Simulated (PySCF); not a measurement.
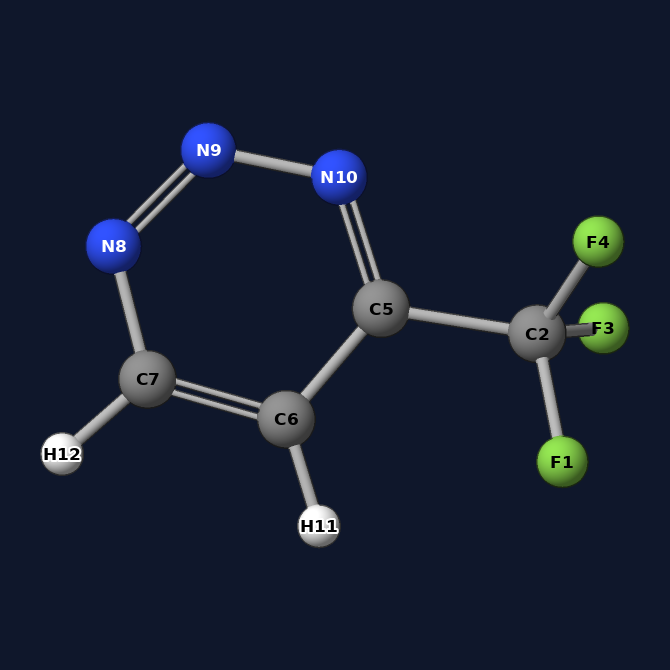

The questions are on isotropic NMR shieldings of the C atoms. Geometry: an image of a reaction path computed with GFN2-xTB, not a minimum. Level of theory: GIAO PBE0/pcSseg-1 NMR shielding, non-relativistic, gas phase (PySCF 2.14.0).

Give the isotropic NMR shieldings of the C atoms atom by atom.

```
atom  σ (ppm)
  C2     56.3
  C5     30.9
  C6     65.9
  C7     32.3
```

Cost: the PBE0/pcSseg-1 NMR shielding run behind this (12 atoms in its input) needed 29 s of wall time on one thread of Intel Xeon Platinum 8488C, with a peak memory of 0.83 GiB. The host was shared with other jobs, which can slow a run.
